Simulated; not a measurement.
# BH2OF: molecular dynamics (part 1 of 3)

BH2OF, computed with RKS B3LYP-D4/def2-SVP.

It belongs to a series of runs on one base structure; here: dynamics from the start.

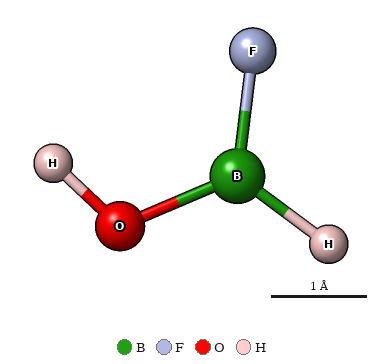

*The starting structure (ball-and-stick view, seen on its broad side).*

**Key numbers**

```tsv
quantity	value
outcome	finished
mean temperature over the second half	705 K
trajectory	300 steps, 150 fs
ensemble	nvt_nose_hoover
temperature in the input	1000.0 K
time step	0.5 fs
potential energy (last step)	−5471.3057 eV
mean-field energy (last step)	−5471.2399 eV
largest force (length of the vector) (last step)	3.757 eV/Å
hardware	1 thread of Arm Neoverse V1, 24 GiB of memory available, shared host
wall time	4.9 min
peak memory	0.09 GiB
```

So short a trajectory is not equilibrated.

**Input**
```yaml
crystal:
  periodic: [false, false, false]
  atoms:
    - { symbol: B, position_ang: [-0.044284, -0.066521, -0.095637] }
    - { symbol: F, position_ang: [0.141624, -0.167054, 1.221905] }
    - { symbol: O, position_ang: [0.954512, -0.366314, -0.944357] }
    - { symbol: H, position_ang: [1.767575, -0.643398, -0.497004] }
    - { symbol: H, position_ang: [-1.107926, 0.291387, -0.524807] }
basis:
  gaussian: { orbitals: def2-SVP }
hamiltonian:
  xc: b3lyp
  dispersion: d4
md:
  timestep: 0.5
  n_steps: 300
  ensemble: nvt_nose_hoover
  temperature: 1000.0
  initial_velocities: maxwell_boltzmann
  seed: 421908
```

Run as:
```bash
dft run input.yaml --threads 1 --pin off --max-ram 2048MiB --backend cpu --events-out ev --progress --plain --runs-dir out
```

**What the program printed**
```
Engine: dft, aarch64-unknown-linux-gnu
Functional definition: B3LYP
  parameter a0 = 0.2
  parameter ax = 0.72
  parameter ac = 0.81
  exchange = (1 - a0 - ax)*slater_x + ax*b88_x + a0*exact_x
  correlation = (1 - ac)*vwn_rpa_c + ac*lyp_c
552 factors; integrals over basis functions are off by at most 4.5e-4 eV
mean field evaluation 1: about -5467.7101 eV, gradient 4.9e1 eV
mean field evaluation 2: about -5461.9210 eV, gradient 7.5e1 eV
mean field evaluation 4: about -5471.6034 eV, gradient 3.1e0 eV
mean field evaluation 8: about -5471.6174 eV, gradient 7.7e-3 eV
mean field -5471.61738152 eV, -201.0782299753 hartree, gradient 2.4e-5 eV, S^2 0.000000; 0 other end points of the search recorded, 0 dependent functions left out
the calculation of the forces begins
reference -5471.61755188 eV, -201.0782362362 hartree; 12, 12 occupied and 40, 40 virtual orbitals, 552 factors
md step     0: t =     0.00 fs  T =  1000.0 K  F+E_penalty+E_count = -5471.68373961 eV  E_kin = 0.387780 eV  conserved = -5471.29595961 eV  (21 SCF iters)
these checks for a lower state are left out or cut short: starts, cluster_reference, orbital_swaps, neighbouring_geometries, increment
552 factors; integrals over basis functions are off by at most 4.6e-4 eV
mean field evaluation 16: about -5471.6072 eV, gradient 3.0e-2 eV
mean field -5471.60724245 eV, -201.0778573713 hartree, gradient 5.1e-5 eV, S^2 0.000000; 0 other end points of the search recorded, 0 dependent functions left out
the calculation of the forces begins
reference -5471.60741273 eV, -201.0778636292 hartree; 12, 12 occupied and 40, 40 virtual orbitals, 552 factors
md step     1: t =     0.50 fs  T =   974.2 K  F+E_penalty+E_count = -5471.67362957 eV  E_kin = 0.377780 eV  conserved = -5471.29584921 eV  (23 SCF iters, 3 dispersion substeps)
[... from here on the SCF iterations and repeated set-up lines of each step are left out, up to the last step ...]
md step     2: t =     1.00 fs  T =   904.4 K  F+E_penalty+E_count = -5471.64597900 eV  E_kin = 0.350715 eV  conserved = -5471.29526444 eV  (23 SCF iters, 3 dispersion substeps)
md step     3: t =     1.50 fs  T =   814.2 K  F+E_penalty+E_count = -5471.61021014 eV  E_kin = 0.315722 eV  conserved = -5471.29449061 eV  (23 SCF iters, 3 dispersion substeps)
md step     4: t =     2.00 fs  T =   733.1 K  F+E_penalty+E_count = -5471.57829302 eV  E_kin = 0.284268 eV  conserved = -5471.29403304 eV  (23 SCF iters, 3 dispersion substeps)
md step     5: t =     2.50 fs  T =   678.4 K  F+E_penalty+E_count = -5471.55724157 eV  E_kin = 0.263067 eV  conserved = -5471.29419030 eV  (25 SCF iters, 3 dispersion substeps)
md step     6: t =     3.00 fs  T =   644.8 K  F+E_penalty+E_count = -5471.54477941 eV  E_kin = 0.250048 eV  conserved = -5471.29475856 eV  (24 SCF iters, 3 dispersion substeps)
md step     7: t =     3.50 fs  T =   611.3 K  F+E_penalty+E_count = -5471.53226563 eV  E_kin = 0.237052 eV  conserved = -5471.29525573 eV  (23 SCF iters, 3 dispersion substeps)
md step     8: t =     4.00 fs  T =   558.3 K  F+E_penalty+E_count = -5471.51179176 eV  E_kin = 0.216490 eV  conserved = -5471.29536250 eV  (23 SCF iters, 3 dispersion substeps)
md step     9: t =     4.50 fs  T =   480.1 K  F+E_penalty+E_count = -5471.48117138 eV  E_kin = 0.186167 eV  conserved = -5471.29508640 eV  (24 SCF iters, 3 dispersion substeps)
md step    10: t =     5.00 fs  T =   385.9 K  F+E_penalty+E_count = -5471.44416033 eV  E_kin = 0.149638 eV  conserved = -5471.29462618 eV  (23 SCF iters, 3 dispersion substeps)
md step    11: t =     5.50 fs  T =   292.8 K  F+E_penalty+E_count = -5471.40761048 eV  E_kin = 0.113544 eV  conserved = -5471.29419145 eV  (24 SCF iters, 3 dispersion substeps)
md step    12: t =     6.00 fs  T =   217.8 K  F+E_penalty+E_count = -5471.37821463 eV  E_kin = 0.084440 eV  conserved = -5471.29391902 eV  (25 SCF iters, 3 dispersion substeps)
md step    13: t =     6.50 fs  T =   171.6 K  F+E_penalty+E_count = -5471.36025242 eV  E_kin = 0.066546 eV  conserved = -5471.29386822 eV  (25 SCF iters, 3 dispersion substeps)
md step    14: t =     7.00 fs  T =   156.5 K  F+E_penalty+E_count = -5471.35454335 eV  E_kin = 0.060681 eV  conserved = -5471.29404157 eV  (24 SCF iters, 3 dispersion substeps)
md step    15: t =     7.50 fs  T =   165.5 K  F+E_penalty+E_count = -5471.35837548 eV  E_kin = 0.064181 eV  conserved = -5471.29439341 eV  (25 SCF iters, 3 dispersion substeps)
md step    16: t =     8.00 fs  T =   184.9 K  F+E_penalty+E_count = -5471.36628754 eV  E_kin = 0.071691 eV  conserved = -5471.29482064 eV  (25 SCF iters, 3 dispersion substeps)
md step    17: t =     8.50 fs  T =   198.3 K  F+E_penalty+E_count = -5471.37180749 eV  E_kin = 0.076910 eV  conserved = -5471.29515143 eV  (22 SCF iters, 3 dispersion substeps)
md step    18: t =     9.00 fs  T =   194.3 K  F+E_penalty+E_count = -5471.37021543 eV  E_kin = 0.075327 eV  conserved = -5471.29517587 eV  (25 SCF iters, 3 dispersion substeps)
md step    19: t =     9.50 fs  T =   173.5 K  F+E_penalty+E_count = -5471.36171643 eV  E_kin = 0.067271 eV  conserved = -5471.29476769 eV  (24 SCF iters, 3 dispersion substeps)
md step    20: t =    10.00 fs  T =   153.1 K  F+E_penalty+E_count = -5471.35309602 eV  E_kin = 0.059385 eV  conserved = -5471.29406643 eV  (25 SCF iters, 3 dispersion substeps)
md step    21: t =    10.50 fs  T =   160.3 K  F+E_penalty+E_count = -5471.35529241 eV  E_kin = 0.062165 eV  conserved = -5471.29351682 eV  (23 SCF iters, 3 dispersion substeps)
md step    22: t =    11.00 fs  T =   215.4 K  F+E_penalty+E_count = -5471.37664558 eV  E_kin = 0.083515 eV  conserved = -5471.29356447 eV  (23 SCF iters, 3 dispersion substeps)
md step    23: t =    11.50 fs  T =   316.3 K  F+E_penalty+E_count = -5471.41638915 eV  E_kin = 0.122662 eV  conserved = -5471.29422812 eV  (23 SCF iters, 3 dispersion substeps)
md step    24: t =    12.00 fs  T =   438.2 K  F+E_penalty+E_count = -5471.46438529 eV  E_kin = 0.169914 eV  conserved = -5471.29507203 eV  (25 SCF iters, 3 dispersion substeps)
md step    25: t =    12.50 fs  T =   548.3 K  F+E_penalty+E_count = -5471.50748663 eV  E_kin = 0.212606 eV  conserved = -5471.29561819 eV  (24 SCF iters, 3 dispersion substeps)
md step    26: t =    13.00 fs  T =   624.0 K  F+E_penalty+E_count = -5471.53675909 eV  E_kin = 0.241975 eV  conserved = -5471.29568828 eV  (23 SCF iters, 3 dispersion substeps)
md step    27: t =    13.50 fs  T =   660.7 K  F+E_penalty+E_count = -5471.55049625 eV  E_kin = 0.256194 eV  conserved = -5471.29539469 eV  (25 SCF iters, 3 dispersion substeps)
md step    28: t =    14.00 fs  T =   668.3 K  F+E_penalty+E_count = -5471.55281071 eV  E_kin = 0.259146 eV  conserved = -5471.29495588 eV  (25 SCF iters, 3 dispersion substeps)
md step    29: t =    14.50 fs  T =   663.5 K  F+E_penalty+E_count = -5471.55036454 eV  E_kin = 0.257301 eV  conserved = -5471.29455824 eV  (25 SCF iters, 3 dispersion substeps)
md step    30: t =    15.00 fs  T =   662.2 K  F+E_penalty+E_count = -5471.54938630 eV  E_kin = 0.256772 eV  conserved = -5471.29431598 eV  (24 SCF iters, 3 dispersion substeps)
md step    31: t =    15.50 fs  T =   674.0 K  F+E_penalty+E_count = -5471.55374642 eV  E_kin = 0.261381 eV  conserved = -5471.29428082 eV  (25 SCF iters, 3 dispersion substeps)
md step    32: t =    16.00 fs  T =   700.7 K  F+E_penalty+E_count = -5471.56405006 eV  E_kin = 0.271732 eV  conserved = -5471.29445687 eV  (24 SCF iters, 3 dispersion substeps)
md step    33: t =    16.50 fs  T =   735.3 K  F+E_penalty+E_count = -5471.57757214 eV  E_kin = 0.285151 eV  conserved = -5471.29479824 eV  (24 SCF iters, 3 dispersion substeps)
md step    34: t =    17.00 fs  T =   764.6 K  F+E_penalty+E_count = -5471.58906010 eV  E_kin = 0.296497 eV  conserved = -5471.29519375 eV  (24 SCF iters, 3 dispersion substeps)
md step    35: t =    17.50 fs  T =   773.7 K  F+E_penalty+E_count = -5471.59258770 eV  E_kin = 0.300020 eV  conserved = -5471.29546201 eV  (24 SCF iters, 3 dispersion substeps)
md step    36: t =    18.00 fs  T =   753.4 K  F+E_penalty+E_count = -5471.58441199 eV  E_kin = 0.292164 eV  conserved = -5471.29540696 eV  (22 SCF iters, 3 dispersion substeps)
md step    37: t =    18.50 fs  T =   707.4 K  F+E_penalty+E_count = -5471.56585904 eV  E_kin = 0.274311 eV  conserved = -5471.29496382 eV  (23 SCF iters, 3 dispersion substeps)
md step    38: t =    19.00 fs  T =   653.3 K  F+E_penalty+E_count = -5471.54402589 eV  E_kin = 0.253333 eV  conserved = -5471.29435268 eV  (23 SCF iters, 3 dispersion substeps)
md step    39: t =    19.50 fs  T =   614.1 K  F+E_penalty+E_count = -5471.52824785 eV  E_kin = 0.238126 eV  conserved = -5471.29401334 eV  (23 SCF iters, 3 dispersion substeps)
md step    40: t =    20.00 fs  T =   602.0 K  F+E_penalty+E_count = -5471.52356853 eV  E_kin = 0.233447 eV  conserved = -5471.29423906 eV  (25 SCF iters, 3 dispersion substeps)
md step    41: t =    20.50 fs  T =   608.6 K  F+E_penalty+E_count = -5471.52652398 eV  E_kin = 0.236006 eV  conserved = -5471.29486680 eV  (24 SCF iters, 3 dispersion substeps)
md step    42: t =    21.00 fs  T =   610.4 K  F+E_penalty+E_count = -5471.52752693 eV  E_kin = 0.236684 eV  conserved = -5471.29542843 eV  (24 SCF iters, 3 dispersion substeps)
md step    43: t =    21.50 fs  T =   585.4 K  F+E_penalty+E_count = -5471.51774708 eV  E_kin = 0.227000 eV  conserved = -5471.29557046 eV  (25 SCF iters, 3 dispersion substeps)
md step    44: t =    22.00 fs  T =   526.9 K  F+E_penalty+E_count = -5471.49454286 eV  E_kin = 0.204327 eV  conserved = -5471.29526463 eV  (23 SCF iters, 3 dispersion substeps)
md step    45: t =    22.50 fs  T =   445.4 K  F+E_penalty+E_count = -5471.46217885 eV  E_kin = 0.172717 eV  conserved = -5471.29471187 eV  (24 SCF iters, 3 dispersion substeps)
md step    46: t =    23.00 fs  T =   361.6 K  F+E_penalty+E_count = -5471.42895392 eV  E_kin = 0.140217 eV  conserved = -5471.29415940 eV  (24 SCF iters, 3 dispersion substeps)
md step    47: t =    23.50 fs  T =   297.0 K  F+E_penalty+E_count = -5471.40339438 eV  E_kin = 0.115170 eV  conserved = -5471.29379122 eV  (24 SCF iters, 3 dispersion substeps)
md step    48: t =    24.00 fs  T =   266.3 K  F+E_penalty+E_count = -5471.39127897 eV  E_kin = 0.103272 eV  conserved = -5471.29370170 eV  (25 SCF iters, 3 dispersion substeps)
md step    49: t =    24.50 fs  T =   273.2 K  F+E_penalty+E_count = -5471.39403897 eV  E_kin = 0.105953 eV  conserved = -5471.29390668 eV  (23 SCF iters, 3 dispersion substeps)
md step    50: t =    25.00 fs  T =   309.6 K  F+E_penalty+E_count = -5471.40845262 eV  E_kin = 0.120058 eV  conserved = -5471.29435612 eV  (23 SCF iters, 3 dispersion substeps)
md step    51: t =    25.50 fs  T =   357.6 K  F+E_penalty+E_count = -5471.42747747 eV  E_kin = 0.138673 eV  conserved = -5471.29493147 eV  (25 SCF iters, 3 dispersion substeps)
md step    52: t =    26.00 fs  T =   394.9 K  F+E_penalty+E_count = -5471.44224223 eV  E_kin = 0.153127 eV  conserved = -5471.29543413 eV  (24 SCF iters, 3 dispersion substeps)
md step    53: t =    26.50 fs  T =   402.8 K  F+E_penalty+E_count = -5471.44527070 eV  E_kin = 0.156189 eV  conserved = -5471.29560869 eV  (25 SCF iters, 3 dispersion substeps)
md step    54: t =    27.00 fs  T =   376.2 K  F+E_penalty+E_count = -5471.43440904 eV  E_kin = 0.145878 eV  conserved = -5471.29526591 eV  (24 SCF iters, 3 dispersion substeps)
md step    55: t =    27.50 fs  T =   329.8 K  F+E_penalty+E_count = -5471.41545164 eV  E_kin = 0.127881 eV  conserved = -5471.29449954 eV  (22 SCF iters, 3 dispersion substeps)
md step    56: t =    28.00 fs  T =   293.2 K  F+E_penalty+E_count = -5471.40035604 eV  E_kin = 0.113681 eV  conserved = -5471.29377841 eV  (23 SCF iters, 3 dispersion substeps)
md step    57: t =    28.50 fs  T =   293.3 K  F+E_penalty+E_count = -5471.40008665 eV  E_kin = 0.113721 eV  conserved = -5471.29363729 eV  (23 SCF iters, 3 dispersion substeps)
md step    58: t =    29.00 fs  T =   335.5 K  F+E_penalty+E_count = -5471.41679014 eV  E_kin = 0.130085 eV  conserved = -5471.29416210 eV  (23 SCF iters, 3 dispersion substeps)
md step    59: t =    29.50 fs  T =   400.5 K  F+E_penalty+E_count = -5471.44253027 eV  E_kin = 0.155303 eV  conserved = -5471.29490644 eV  (23 SCF iters, 3 dispersion substeps)
md step    60: t =    30.00 fs  T =   459.9 K  F+E_penalty+E_count = -5471.46573982 eV  E_kin = 0.178329 eV  conserved = -5471.29535493 eV  (22 SCF iters, 3 dispersion substeps)
md step    61: t =    30.50 fs  T =   494.8 K  F+E_penalty+E_count = -5471.47895944 eV  E_kin = 0.191875 eV  conserved = -5471.29532861 eV  (22 SCF iters, 3 dispersion substeps)
md step    62: t =    31.00 fs  T =   504.1 K  F+E_penalty+E_count = -5471.48189684 eV  E_kin = 0.195489 eV  conserved = -5471.29497090 eV  (22 SCF iters, 3 dispersion substeps)
md step    63: t =    31.50 fs  T =   500.2 K  F+E_penalty+E_count = -5471.47958755 eV  E_kin = 0.193949 eV  conserved = -5471.29452722 eV  (22 SCF iters, 3 dispersion substeps)
md step    64: t =    32.00 fs  T =   499.6 K  F+E_penalty+E_count = -5471.47871428 eV  E_kin = 0.193745 eV  conserved = -5471.29418802 eV  (23 SCF iters, 3 dispersion substeps)
md step    65: t =    32.50 fs  T =   515.9 K  F+E_penalty+E_count = -5471.48453594 eV  E_kin = 0.200042 eV  conserved = -5471.29405203 eV  (25 SCF iters, 3 dispersion substeps)
md step    66: t =    33.00 fs  T =   554.3 K  F+E_penalty+E_count = -5471.49918166 eV  E_kin = 0.214959 eV  conserved = -5471.29414570 eV  (24 SCF iters, 3 dispersion substeps)
md step    67: t =    33.50 fs  T =   611.2 K  F+E_penalty+E_count = -5471.52113171 eV  E_kin = 0.237012 eV  conserved = -5471.29444459 eV  (25 SCF iters, 3 dispersion substeps)
md step    68: t =    34.00 fs  T =   674.4 K  F+E_penalty+E_count = -5471.54561191 eV  E_kin = 0.261514 eV  conserved = -5471.29487183 eV  (24 SCF iters, 3 dispersion substeps)
md step    69: t =    34.50 fs  T =   726.9 K  F+E_penalty+E_count = -5471.56590838 eV  E_kin = 0.281897 eV  conserved = -5471.29528083 eV  (24 SCF iters, 3 dispersion substeps)
md step    70: t =    35.00 fs  T =   753.3 K  F+E_penalty+E_count = -5471.57577917 eV  E_kin = 0.292114 eV  conserved = -5471.29546162 eV  (23 SCF iters, 3 dispersion substeps)
md step    71: t =    35.50 fs  T =   747.4 K  F+E_penalty+E_count = -5471.57272000 eV  E_kin = 0.289825 eV  conserved = -5471.29523054 eV  (23 SCF iters, 3 dispersion substeps)
md step    72: t =    36.00 fs  T =   719.1 K  F+E_penalty+E_count = -5471.56058761 eV  E_kin = 0.278838 eV  conserved = -5471.29461751 eV  (22 SCF iters, 3 dispersion substeps)
md step    73: t =    36.50 fs  T =   691.7 K  F+E_penalty+E_count = -5471.54885120 eV  E_kin = 0.268246 eV  conserved = -5471.29398825 eV  (23 SCF iters, 3 dispersion substeps)
md step    74: t =    37.00 fs  T =   688.6 K  F+E_penalty+E_count = -5471.54698798 eV  E_kin = 0.267044 eV  conserved = -5471.29383787 eV  (23 SCF iters, 3 dispersion substeps)
md step    75: t =    37.50 fs  T =   715.2 K  F+E_penalty+E_count = -5471.55726222 eV  E_kin = 0.277355 eV  conserved = -5471.29432460 eV  (22 SCF iters, 3 dispersion substeps)
md step    76: t =    38.00 fs  T =   753.9 K  F+E_penalty+E_count = -5471.57245037 eV  E_kin = 0.292330 eV  conserved = -5471.29509007 eV  (23 SCF iters, 3 dispersion substeps)
md step    77: t =    38.50 fs  T =   776.0 K  F+E_penalty+E_count = -5471.58098070 eV  E_kin = 0.300915 eV  conserved = -5471.29561597 eV  (23 SCF iters, 3 dispersion substeps)
md step    78: t =    39.00 fs  T =   760.9 K  F+E_penalty+E_count = -5471.57458065 eV  E_kin = 0.295068 eV  conserved = -5471.29565147 eV  (22 SCF iters, 3 dispersion substeps)
md step    79: t =    39.50 fs  T =   705.8 K  F+E_penalty+E_count = -5471.55228544 eV  E_kin = 0.273708 eV  conserved = -5471.29528137 eV  (22 SCF iters, 3 dispersion substeps)
md step    80: t =    40.00 fs  T =   623.9 K  F+E_penalty+E_count = -5471.51947275 eV  E_kin = 0.241952 eV  conserved = -5471.29474123 eV  (22 SCF iters, 3 dispersion substeps)
md step    81: t =    40.50 fs  T =   536.0 K  F+E_penalty+E_count = -5471.48439960 eV  E_kin = 0.207831 eV  conserved = -5471.29424581 eV  (23 SCF iters, 3 dispersion substeps)
md step    82: t =    41.00 fs  T =   461.5 K  F+E_penalty+E_count = -5471.45482435 eV  E_kin = 0.178971 eV  conserved = -5471.29392833 eV  (23 SCF iters, 3 dispersion substeps)
md step    83: t =    41.50 fs  T =   413.6 K  F+E_penalty+E_count = -5471.43579220 eV  E_kin = 0.160372 eV  conserved = -5471.29384846 eV  (23 SCF iters, 3 dispersion substeps)
md step    84: t =    42.00 fs  T =   395.4 K  F+E_penalty+E_count = -5471.42858827 eV  E_kin = 0.153335 eV  conserved = -5471.29401402 eV  (24 SCF iters, 3 dispersion substeps)
md step    85: t =    42.50 fs  T =   400.5 K  F+E_penalty+E_count = -5471.43059293 eV  E_kin = 0.155300 eV  conserved = -5471.29438655 eV  (23 SCF iters, 3 dispersion substeps)
md step    86: t =    43.00 fs  T =   414.0 K  F+E_penalty+E_count = -5471.43596124 eV  E_kin = 0.160532 eV  conserved = -5471.29486787 eV  (24 SCF iters, 3 dispersion substeps)
md step    87: t =    43.50 fs  T =   417.3 K  F+E_penalty+E_count = -5471.43729727 eV  E_kin = 0.161810 eV  conserved = -5471.29528448 eV  (25 SCF iters, 3 dispersion substeps)
md step    88: t =    44.00 fs  T =   395.1 K  F+E_penalty+E_count = -5471.42846215 eV  E_kin = 0.153201 eV  conserved = -5471.29541335 eV  (25 SCF iters, 3 dispersion substeps)
md step    89: t =    44.50 fs  T =   343.9 K  F+E_penalty+E_count = -5471.40798191 eV  E_kin = 0.133364 eV  conserved = -5471.29509802 eV  (24 SCF iters, 3 dispersion substeps)
md step    90: t =    45.00 fs  T =   277.3 K  F+E_penalty+E_count = -5471.38120898 eV  E_kin = 0.107540 eV  conserved = -5471.29443018 eV  (25 SCF iters, 3 dispersion substeps)
md step    91: t =    45.50 fs  T =   221.3 K  F+E_penalty+E_count = -5471.35864335 eV  E_kin = 0.085825 eV  conserved = -5471.29380840 eV  (25 SCF iters, 3 dispersion substeps)
md step    92: t =    46.00 fs  T =   199.5 K  F+E_penalty+E_count = -5471.34985249 eV  E_kin = 0.077368 eV  conserved = -5471.29367123 eV  (24 SCF iters, 3 dispersion substeps)
md step    93: t =    46.50 fs  T =   217.5 K  F+E_penalty+E_count = -5471.35702739 eV  E_kin = 0.084328 eV  conserved = -5471.29408433 eV  (24 SCF iters, 3 dispersion substeps)
md step    94: t =    47.00 fs  T =   260.3 K  F+E_penalty+E_count = -5471.37399038 eV  E_kin = 0.100926 eV  conserved = -5471.29468093 eV  (22 SCF iters, 3 dispersion substeps)
md step    95: t =    47.50 fs  T =   305.2 K  F+E_penalty+E_count = -5471.39149363 eV  E_kin = 0.118353 eV  conserved = -5471.29503661 eV  (23 SCF iters, 3 dispersion substeps)
md step    96: t =    48.00 fs  T =   337.3 K  F+E_penalty+E_count = -5471.40359513 eV  E_kin = 0.130810 eV  conserved = -5471.29500330 eV  (23 SCF iters, 3 dispersion substeps)
md step    97: t =    48.50 fs  T =   356.0 K  F+E_penalty+E_count = -5471.41019289 eV  E_kin = 0.138057 eV  conserved = -5471.29470588 eV  (23 SCF iters, 3 dispersion substeps)
```
